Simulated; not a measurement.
**Stack of 1T-HfO2 under 2H-MoS2, upper layer turned by 180° in a perpendicular field**

Aim: how the stack of 1T-HfO2 under 2H-MoS2, upper layer turned by 180° screens a field along its normal, and what the field does to its bands. A positive field points along +c.

Main program and level: unnamed code; plane-wave DFT, PBE-D4, built-in PAW, in the first sound run; inputs show where later runs differ.

## 1. The structure

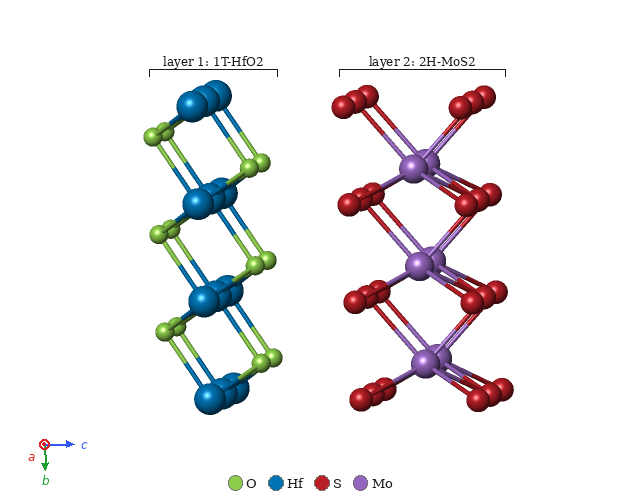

The cell as given, from the side, with the c axis across the page (oxygen green, hafnium blue, sulfur red, molybdenum purple). 2×3×1 cells are drawn. Bonds to atoms that aren't drawn are left out. Some periodic images of atoms are drawn too.

The cell holds 6 atoms: 2 O, 1 Hf, 2 S and 1 Mo. Cell: a = 3.210 Å, b = 3.210 Å, c = 26.731 Å, α = 90.0°, β = 90.0°, γ = 120.0°. Regions: layer 1: 1T-HfO2, 3 atoms (2 O and 1 Hf); layer 2: 2H-MoS2, 3 atoms (2 S and 1 Mo). Vacuum lies along c.

Structure file:

```cif
data_structure
_symmetry_space_group_name_H-M 'P 1'
_symmetry_Int_Tables_number 1
_cell_length_a 3.2100
_cell_length_b 3.2100
_cell_length_c 26.7312
_cell_angle_alpha 90.000
_cell_angle_beta 90.000
_cell_angle_gamma 120.000
_cell_volume 238.54
loop_
_atom_site_label
_atom_site_type_symbol
_atom_site_fract_x
_atom_site_fract_y
_atom_site_fract_z
_atom_site_occupancy
O1 O 0.66667 0.33333 0.33669 1
Hf2 Hf 0.00000 0.00000 0.38379 1
O3 O 0.33333 0.66667 0.43090 1
S4 S 0.00000 0.00000 0.54126 1
Mo5 Mo 0.33333 0.66667 0.60229 1
S6 S 0.00000 0.00000 0.66331 1
```

## 2. Relaxing the slab

The starting cell is a guess, so the in-plane lattice and the atoms are relaxed first, with the slab cut off from its images along the normal. The program lengthens the vector along the normal by itself, so c and the volume that it reports differ from the typed ones.

input.yaml reads:

```yaml
crystal:
  lattice:
    - [3.21, 0.0, 0.0]
    - [-1.605, 2.7799415461, 0.0]
    - [0.0, 0.0, 26.7311886139]
  atoms:
    - { symbol: O, position: [0.6666666667, 0.3333333333, 0.3366853652] }
    - { symbol: Hf, position: [0.0, 0.0, 0.383794959] }
    - { symbol: O, position: [0.3333333333, 0.6666666667, 0.4309045528] }
    - { symbol: S, position: [0.0, 0.0, 0.5412625336] }
    - { symbol: Mo, position: [0.3333333333, 0.6666666667, 0.6022885842] }
    - { symbol: S, position: [0.0, 0.0, 0.6633146348] }
  periodic: [true, true, false]
kpoints:
  mp_grid: { grid: [12, 12, 1] }
hamiltonian:
  xc: pbe
  dispersion: d4
scf:
  occupations: { method: fermi_dirac, width: 0.05 }
  convergence: { dr2_threshold: 1.0e-09 }
relax:
  f_tol: 0.004
  max_steps: 90
  cell: {}
output:
  write_potential: true
  write_density: true
  volumetric_format: npy
```

Command:

```console
> dft run input.yaml --threads 4 --pin off --max-ram 6144MiB --backend cpu --events-out ev --progress --plain --runs-dir out
```

Numbers of over 12 decimals in the logs are rounded to 6 here.

What it wrote:

```text
Warning: crystal.periodic: the lattice vector that does not repeat stood 0.000° off the slab's normal, 26.731 Å along it as the deck builds it. The run solves the slab on a vector along the normal, 41.262 Å long, with every atom where it was (on the deck's vector they left 18.00 Å outside them, and the widest stretch free of ions among them is 2.95 Å). A fractional position that the run reports is one of the run's ce [...]
Warning: relax.cell: scf.convergence.dr2_threshold = 1e-9 eV is looser than the 1.71009633573e-10 eV advised for a relaxation that steers and ends on the stress (1e-10 eV for each atom of the cell: 6, times the square of relax.cell.stress_2d_tol = 0.05 N/m over 18.7 Å (the atoms' height at the walk's start and 5 Å past either face), 2.669e-2 GPa, over a crystal's default 0.05). What an SCF threshold leaves in a stress goes as its square root, and in the free energy as the threshold itself, and one threshold admits the most on a small cell: [figures from the program's tests cut] Set scf.convergence.dr2_threshold to 1.71009633573e-10 eV or tighter. [rest of the remark cut]
crystal.periodic: the lattice vector that does not repeat stood 0.000° off the slab's normal, 26.731 Å along it as the deck builds it. The run solves the slab on a vector along the normal, 41.262 Å long, with every atom where it was (on the deck's vector they left 18.00 Å outside them, and the widest stretch free of ions among them is 2.95 Å). A fractional position that the run reports is one of the run's cell, which [...]
Engine: dft, aarch64-unknown-linux-gnu
Pseudopotentials: kind: paw
Pseudopotential: O, paw, valence charge 6, recommended cutoff 420 eV (normal), O.paw
Pseudopotential: Hf, paw, valence charge 26, recommended cutoff 420 eV (normal), Hf.paw
Pseudopotential: S, paw, valence charge 6, recommended cutoff 420 eV (normal), S.paw
Pseudopotential: Mo, paw, valence charge 14, recommended cutoff 420 eV (normal), Mo.paw
Functional definition: PBE
  parameter kappa = 0.804
  parameter beta = 0.066725
  exchange = pbe_x(kappa = kappa, mu = beta*pi^2/3)
  correlation = pbe_c(beta = beta)
Crystal: 6 atoms, lattice volume = 368.209 Å³
Basis set: ecut = 420 eV, 7301 PW (Γ), exchange–correlation on 48×48×576 points (8 copies of the dense FFT grid, shifted against one another)
Bands: 39, of which v1, the nominal top of the filled ones, is band 32 counted from 1 (31 counted from 0)
Symmetry: 6 space group operations
Space group: P3m1 (ITA 156), of the structure as read, at distance tolerance 7.2e-5 Å
k-points: 19 of 144 (time reversal used)
Non-local potential: O, projectors of the file, l = 0: 2, l = 1: 2, l = 2: 1
Non-local potential: Hf, projectors of the file, l = 0: 3, l = 1: 2, l = 2: 2, l = 3: 3
Non-local potential: S, projectors of the file, l = 0: 2, l = 1: 2, l = 2: 2
Non-local potential: Mo, projectors of the file, l = 0: 3, l = 1: 2, l = 2: 2, l = 3: 1
PAW form: soft (Blöchl's): semilocal exchange-correlation on the pseudo side does not see the compensation charge
PAW one-centre angular grid: O, 110 points (default); XC on 64 Gauss nodes
PAW one-centre angular grid: Hf, 590 points (default); XC on 64 Gauss nodes
PAW one-centre angular grid: S, 110 points (default); XC on 64 Gauss nodes
PAW one-centre angular grid: Mo, 590 points (default); XC on 64 Gauss nodes
Initial density: superposition of atomic densities (neutral atoms: chi_scale 0, normalization atom), corrected by the library's trained network
Initial wavefunctions: pseudopotential atomic-orbital guess
Functional: x = pbe(κ = 0.804, μ = 0.219515), c = pbe(β = 0.066725)
SCF iter   1: F=—  HF=-23623.958339 eV  |F-HF|=—  |Δ(HF+E_count)|=         —  Δρ=2.94e-3  dr2=2.92e-1  ethr=1.77e-3  ⟨swp⟩=14.5  Hψ=5200  notcnv=0
preconditioner: auto → Resta (q_TF=auto, 2.038 Å⁻¹)  ε∞=2.6  [insulator: Δε(μ)=1.699 eV  Ē_g=10.669 eV  σ=0.050 eV  W_gap=1.00  n_scr=26 (ndim 8)  ℏωp=13.4 eV  f_vac=0.714  D(μ)=0.00/eV (n_scr^D=0)  ε∞_Penn≈2.6  vacuum switching on, ρ_ref=8.3e-3 e/Å³]
SCF iter   2: F=—  HF=-23623.952237 eV  |F-HF|=—  |Δ(HF+E_count)|=   6.10e-3  Δρ=4.13e-3  dr2=4.17e-1  ethr=4.56e-4  ⟨swp⟩=4.1  Hψ=1447  notcnv=0  defer=27
SCF iter   3: F=—  HF=-23623.917296 eV  |F-HF|=—  |Δ(HF+E_count)|=   3.49e-2  Δρ=1.32e-3  dr2=3.37e-2  ethr=4.56e-4  ⟨swp⟩=3.7  Hψ=1153  notcnv=0  defer=32
SCF iter   4: F=—  HF=-23623.911439 eV  |F-HF|=—  |Δ(HF+E_count)|=   5.86e-3  Δρ=1.50e-3  dr2=1.19e-2  ethr=5.26e-5  ⟨swp⟩=3.7  Hψ=1848  notcnv=0  defer=30
SCF iter   5: F=—  HF=-23623.909869 eV  |F-HF|=—  |Δ(HF+E_count)|=   1.57e-3  Δρ=4.76e-4  dr2=1.82e-3  ethr=1.87e-5  ⟨swp⟩=2.9  Hψ=1303  notcnv=0  defer=25
SCF iter   6: F=—  HF=-23623.909815 eV  |F-HF|=—  |Δ(HF+E_count)|=   5.38e-5  Δρ=4.42e-4  dr2=1.04e-3  ethr=2.85e-6  ⟨swp⟩=3.3  Hψ=1419  notcnv=0  defer=25
SCF iter   7: F=—  HF=-23623.909682 eV  |F-HF|=—  |Δ(HF+E_count)|=   1.33e-4  Δρ=1.37e-4  dr2=1.32e-4  ethr=1.62e-6  ⟨swp⟩=2.7  Hψ=1329  notcnv=0  defer=25
SCF iter   8: F=—  HF=-23623.909665 eV  |F-HF|=—  |Δ(HF+E_count)|=   1.79e-5  Δρ=6.68e-5  dr2=3.35e-5  ethr=2.07e-7  ⟨swp⟩=3.3  Hψ=1543  notcnv=0  defer=25
SCF iter   9: F=—  HF=-23623.909688 eV  |F-HF|=—  |Δ(HF+E_count)|=   2.34e-5  Δρ=2.32e-5  dr2=4.85e-6  ethr=5.23e-8  ⟨swp⟩=3.4  Hψ=1475  notcnv=0  defer=24
SCF iter  10: F=—  HF=-23623.909674 eV  |F-HF|=—  |Δ(HF+E_count)|=   1.36e-5  Δρ=1.25e-5  dr2=1.43e-6  ethr=7.57e-9  ⟨swp⟩=3.3  Hψ=1346  notcnv=0  defer=24
SCF iter  11: F=—  HF=-23623.909674 eV  |F-HF|=—  |Δ(HF+E_count)|=   3.78e-8  Δρ=4.32e-6  dr2=2.25e-7  ethr=2.24e-9  ⟨swp⟩=3.2  Hψ=1347  notcnv=0  defer=24
SCF iter  12: F=—  HF=-23623.909674 eV  |F-HF|=—  |Δ(HF+E_count)|=   5.33e-8  Δρ=1.81e-6  dr2=1.05e-8  ethr=3.51e-10  ⟨swp⟩=3.3  Hψ=1279  notcnv=0  defer=24
SCF iter  13: F=—  HF=-23623.909674 eV  |F-HF|=—  |Δ(HF+E_count)|=   2.52e-8  Δρ=1.13e-6  dr2=8.34e-9  ethr=1.64e-11  ⟨swp⟩=3.5  Hψ=1692  notcnv=0  defer=24
SCF iter  14: F=—  HF=-23623.909674 eV  |F-HF|=—  |Δ(HF+E_count)|=   1.40e-9  Δρ=5.41e-7  dr2=1.47e-9  ethr=1.30e-11  ⟨swp⟩=2.8  Hψ=1298  notcnv=0  defer=24
SCF iter  15: F=-23623.909674 eV  HF=-23623.909674 eV  |F-HF|=2.33e-10  |Δ(HF+E_count)|=  5.68e-10  Δρ=1.60e-7  dr2=8.23e-11  ethr=1.56e-12  ⟨swp⟩=11.8  Hψ=6056  notcnv=0
SCF 1 converged in 15 iterations: F = -23623.909674 eV  dr2 = 8.23e-11
  greatest PAW one-centre occupation: 0.999 electrons in one spin orbital (limit 2), on the Hf atom at site 1 (counted from 0), in its partial waves of l = 0
[...]
SCF iter  14: F=-23625.217350 eV  HF=-23625.217350 eV  |F-HF|=2.55e-11  |Δ(HF+E_count)|=  2.15e-10  Δρ=1.38e-7  dr2=1.34e-10  ethr=1.56e-12  ⟨swp⟩=11.6  Hψ=5826  notcnv=0
SCF 3 converged in 14 iterations: F = -23625.217350 eV  dr2 = 1.34e-10
relax step   3: F+E_penalty+E_count = -23625.21735001 eV  Δ(F+E_penalty+E_count) = -1.096e-1 eV  max|allowed force component| = 3.776e-1 eV/Å  Δτ_max = 0.1929 Å  P = +2.521 N/m  Ω = 363.983 Å³  energy of the carried Pulay correction = +2.079e-3 eV  fix = [c, alpha, beta]  reactions: c +0.000 N/m  (14 SCF iters, accepted)
[...]
relax step   4: F+E_penalty+E_count = -23625.23164027 eV  Δ(F+E_penalty+E_count) = -1.429e-2 eV  max|allowed force component| = 8.318e-2 eV/Å  Δτ_max = 0.1839 Å  P = -0.216 N/m  Ω = 368.034 Å³  energy of the carried Pulay correction = +8.560e-5 eV  fix = [c, alpha, beta]  reactions: c -0.000 N/m  (14 SCF iters, accepted)
[...]
relax step   5: F+E_penalty+E_count = -23625.23323375 eV  Δ(F+E_penalty+E_count) = -1.593e-3 eV  max|allowed force component| = 3.613e-2 eV/Å  Δτ_max = 0.0840 Å  P = -0.279 N/m  Ω = 367.787 Å³  energy of the carried Pulay correction = +2.068e-4 eV  fix = [c, alpha, beta]  reactions: c -0.000 N/m  (13 SCF iters, accepted)
[...]
relax step   6: F+E_penalty+E_count = -23625.23428621 eV  Δ(F+E_penalty+E_count) = -1.052e-3 eV  max|allowed force component| = 1.882e-2 eV/Å  Δτ_max = 0.0279 Å  P = +0.124 N/m  Ω = 367.105 Å³  energy of the carried Pulay correction = +5.410e-4 eV  fix = [c, alpha, beta]  reactions: c +0.000 N/m  (11 SCF iters, accepted)
[...]
relax step   7: F+E_penalty+E_count = -23625.23417925 eV  Δ(F+E_penalty+E_count) = +1.070e-4 eV  max|allowed force component| = 4.241e-3 eV/Å  Δτ_max = 0.0088 Å  P = -0.022 N/m  Ω = 367.444 Å³  energy of the carried Pulay correction = +3.750e-4 eV  fix = [c, alpha, beta]  reactions: c -0.000 N/m  (10 SCF iters, accepted)
[...]
relax step   8: F+E_penalty+E_count = -23625.23420742 eV  Δ(F+E_penalty+E_count) = -2.817e-5 eV  max|allowed force component| = 2.790e-4 eV/Å  Δτ_max = 0.0016 Å  P = -0.001 N/m  Ω = 367.394 Å³  energy of the carried Pulay correction = +3.994e-4 eV  fix = [c, alpha, beta]  reactions: c -0.000 N/m  (8 SCF iters, accepted)
Initial wavefunctions: pseudopotential atomic-orbital guess (no wavefunctions were taken with the density)
iter 1 solved again at ethr=8.87e-8 eV; its pass at ethr=3.10e-3 eV (dr2=5.68e-5 eV) is discarded
SCF iter   1: F=—  HF=-23625.233864 eV  |F-HF|=—  |Δ(HF+E_count)|=         —  Δρ=6.37e-6  dr2=2.63e-8  ethr=8.87e-8  ⟨swp⟩=7.2  Hψ=9699  notcnv=0
preconditioner: auto → Resta (q_TF=auto, 2.039 Å⁻¹)  ε∞=2.4  [insulator: Δε(μ)=1.386 eV  Ē_g=11.226 eV  σ=0.050 eV  W_gap=1.00  n_scr=26 (ndim 8)  ℏωp=13.4 eV  f_vac=0.732  D(μ)=0.00/eV (n_scr^D=0)  ε∞_Penn≈2.4  vacuum switching on, ρ_ref=9.1e-3 e/Å³]
SCF iter   2: F=—  HF=-23625.233843 eV  |F-HF|=—  |Δ(HF+E_count)|=   2.09e-5  Δρ=3.16e-6  dr2=1.67e-8  ethr=4.11e-11  ⟨swp⟩=5.8  Hψ=2925  notcnv=0
SCF iter   3: F=—  HF=-23625.233843 eV  |F-HF|=—  |Δ(HF+E_count)|=   5.90e-9  Δρ=1.82e-6  dr2=6.84e-9  ethr=2.61e-11  ⟨swp⟩=3.2  Hψ=1412  notcnv=0
SCF iter   4: F=—  HF=-23625.233843 eV  |F-HF|=—  |Δ(HF+E_count)|=   2.40e-9  Δρ=6.44e-7  dr2=1.88e-9  ethr=1.07e-11  ⟨swp⟩=2.8  Hψ=1231  notcnv=0
SCF iter   5: F=-23625.233843 eV  HF=-23625.233843 eV  |F-HF|=2.55e-10  |Δ(HF+E_count)|=  1.46e-11  Δρ=1.78e-7  dr2=1.45e-10  ethr=1.56e-12  ⟨swp⟩=17.1  Hψ=6864  notcnv=0
SCF 9 converged in 5 iterations: F = -23625.233843 eV  dr2 = 1.45e-10
relax step   9: F+E_penalty+E_count = -23625.23384297 eV  Δ(F+E_penalty+E_count) = +3.645e-4 eV  max|allowed force component| = 2.798e-4 eV/Å  Δτ_max = 0.0000 Å  P = -0.008 N/m  Ω = 367.394 Å³  fix = [c, alpha, beta]  reactions: c -0.000 N/m  stress off target by 7.62e-3 N/m on what of the cell is left free  SCF on the basis re-selected at this cell (its energy is not comparable with the rows above)  (5 SCF iters)
basis re-selected at this cell: Δ(F+E_penalty+E_count) = +3.645e-4 eV, ΔP = -0.007 N/m vs the last step (what re-selecting the basis moved, of the pressure what is left beyond the Pulay correction that the steps carried, after the strain that the cell walked since its last selection, with what the two solves' SCF thresholds leave and, on support functions, any second-order correction that the steps lacked; it is no m [...]
WARN: The output density's exchange-correlation potential varies sharply where the density is thin. Do not read a vacuum level from v_tot or v_xc, or from such a field of the output density. On a cell that repeats whose density bears no net charge and no dipole along the vacuum's axis use v_es (v_loc + v_h of the components); under efield.dipole_correction with no amplitude use v_es + v_field, which holds any externa [...]
SCF converged after 5 iterations
Free energy (F): -23625.233843 eV
Harris-Foulkes:  -23625.233843 eV  (|F-HF|=2.55e-10)
Internal energy: -23625.233843 eV  (E = F + TS)
E sigma→0 (E₀):  -23625.233843 eV
Entropy (-TS):   -0.000000 eV (-0.000 meV/atom)
Fermi energy:    -5.168512 eV
--- Per-component energies (eV) ---
  E_band       = -1395.851885
  E_kinetic    = 1426.999734
  E_local      = -306938.223275  (includes V_loc(G=0)·N_el)
  E_nonlocal   = -947.666386
  E_hartree    = 152361.388943
  E_xc         = -825.719476
  E_vxc        = -858.902132  (∫ρ·V_xc dr)
  E_paw        = -11645.259767  (= ΣΔE_a)
  E_vpaw       = 1199.159697  (= ΣTr[D̂ρ^β])
  E_aug_tail   = 0.004961  (compensation charges beyond the density's cutoff)
  E_ewald      = 142944.726268
  E_disp       = -1.484846  (pairwise vdW)
  E_smearing   = -0.000000  (= −TS)
  E_closure    = 0.000000  (closes the sum)
  Σ components = -23625.233843   (vs F -23625.233843, Δ=0.00e0)
--- Forces (eV/Å), atoms counted from 1 ---
  atom   1  O      0.00000000    -0.00000000    -0.00004306
  atom   2  Hf     0.00000000     0.00000000    -0.00023043
  atom   3  O      0.00000000     0.00000000    -0.00011967
  atom   4  S      0.00000000    -0.00000000     0.00000538
  atom   5  Mo     0.00000000    -0.00000000     0.00027971
  atom   6  S      0.00000000    -0.00000000     0.00010755
  max |Σ_I F_I| component: 5.23e-7 eV/Å
--- 2D stress c σ (N/m, compression-positive) ---
       -0.007622       0.000000       0.000000
        0.000000      -0.007622      -0.000000
        0.000000      -0.000000      -0.000000
  P = ½ c Tr σ = -0.0076 N/m
--- Band table (eV; the first three rows and the last of 19) ---
  k-point 0: bands = [... 28 lower, -7.6128, -7.6128, -7.4770, -5.8659, -3.3223, -3.3223, -3.0391, -3.0391, ... 3 higher]
  k-point 1: bands = [... 28 lower, -8.0647, -7.7706, -7.1017, -5.9383, -3.4446, -3.2809, -3.1515, -3.1432, ... 3 higher]
  k-point 2: bands = [... 28 lower, -8.1483, -8.1432, -7.0060, -6.2267, -3.6619, -3.4739, -3.4190, -2.7665, ... 3 higher]
  k-point 18: bands = [... 28 lower, -8.7175, -8.6283, -8.0620, -6.0688, -4.4803, -2.9019, -2.8328, -2.3795, ... 3 higher]
  the weakly bound empty levels are not read free of the cell's end (no_gap_told)
--- Relaxed structure (8 steps of the walk, 8 accepted, 1 SCFs on fresh bases) ---
  F+E_penalty+E_count = -23625.23384297 eV   max|allowed force component| = 2.798e-4 eV/Å   (the final SCF, on the basis selected at the relaxed cell)
  cell:  # Å, volume = 367.3938 Å³
    - [3.206443, 0, 0]
    - [-1.603221, 2.776861, 0]
    - [0, 0, 41.262377]
  atoms:
    - { symbol: O, position: [0.666667, 0.333333, 0.230249] }
    - { symbol: Hf, position: [-9.25185853800447e-18, -5.242719838471787e-17, 0.254203] }
    - { symbol: O, position: [0.333333, 0.666667, 0.278001] }
    - { symbol: S, position: [-9.251858538004414e-18, -5.242719838471776e-17, 0.347190] }
    - { symbol: Mo, position: [0.333333, 0.666667, 0.384640] }
    - { symbol: S, position: [-9.251858538004414e-18, -5.242719838471776e-17, 0.422173] }
```

It took 91 s on 4 threads of Arm Neoverse V1, shared host; peak memory 0.83 GiB.

The steps of the relaxation:

```
step  energy less that of the first step (eV)  largest force component (eV/Å)  volume (Å³)
   1                                   0.0000                          4.0247       368.21
   2                                  -1.1981                          1.2966       366.42
   3                                  -1.3077                          0.3776       363.98
   4                                  -1.3220                          0.0832       368.03
   5                                  -1.3236                          0.0361       367.79
   6                                  -1.3246                          0.0188       367.10
   7                                  -1.3245                          0.0042       367.44
   8                                  -1.3245                          0.0003       367.39
  9*                                  -1.3242                          0.0003       367.39
```

Relaxation steps marked * repeat the geometry before them on a plane-wave basis chosen anew for their cell, so energy and pressure can jump there.

The run keeps the 6 symmetry operations that it works with, so distortions that break them were not tested.

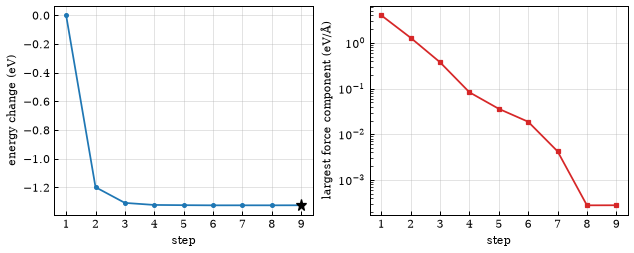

Energy and largest force along the relaxation. Stars mark steps on a basis chosen anew.

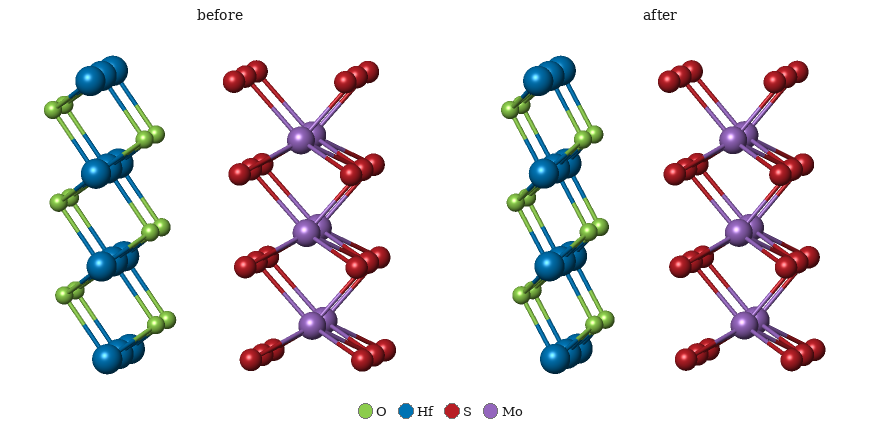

The structure before and after the relaxation, drawn at the same scale. Bonds to atoms that aren't drawn are left out.

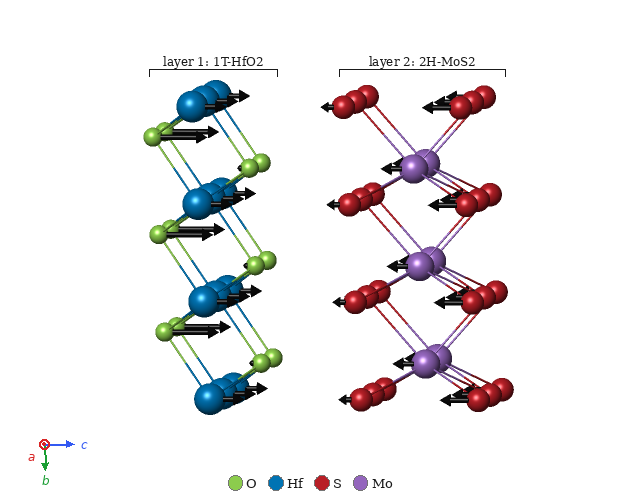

Displacements in the relaxation, exaggerated, measured against the changing cell; the longest in the cell stands for 0.50 Å. Bonds to atoms that aren't drawn are left out. 2×3×1 cells are drawn. Some periodic images of atoms are drawn too.

```
cell as run  before  after  change
      a (Å)   3.210  3.206  -0.1 %
      b (Å)   3.210  3.206  -0.1 %
```

The atoms that moved most (Å, along periodic axes as changes of fractional coordinates times the final cell, across vacuum about the mean position):

```
atom     dx     dy      dz  length
  O1  0.000  0.000   0.501   0.501
  S6  0.000  0.000  -0.311   0.311
 Hf2  0.000  0.000   0.230   0.230
 Mo5  0.000  0.000  -0.229   0.229
  S4  0.000  0.000  -0.143   0.143
  O3  0.000  0.000  -0.048   0.048
```

Final coordinates:

```cif
data_structure
_symmetry_space_group_name_H-M 'P 1'
_symmetry_Int_Tables_number 1
_cell_length_a 3.2064
_cell_length_b 3.2064
_cell_length_c 41.2624
_cell_angle_alpha 90.000
_cell_angle_beta 90.000
_cell_angle_gamma 120.000
_cell_volume 367.39
loop_
_atom_site_label
_atom_site_type_symbol
_atom_site_fract_x
_atom_site_fract_y
_atom_site_fract_z
_atom_site_occupancy
O1 O 0.66667 0.33333 0.23025 1
Hf2 Hf 0.00000 0.00000 0.25420 1
O3 O 0.33333 0.66667 0.27800 1
S4 S 0.00000 0.00000 0.34719 1
Mo5 Mo 0.33333 0.66667 0.38464 1
S6 S 0.00000 0.00000 0.42217 1
```

The lattice constant a goes from 3.210 to 3.206 Å.

[end of part 1 of 3]

[Logs are printed without paths, hosts, clocks, repeated set-up lines and the standing remarks that a program may print on its own settings, such as how far it seeks lower states.]

[Hosts, paths, dates, database ids (printed as entryN), source tags and the programs' standing remarks are cut or masked in the printed files.]

[Maps of the electrostatic potential energy from the program leave out the sawtooth potential of an applied field or a dipole correction, so their vacuum need not be flat; planar profiles and work functions include it.]
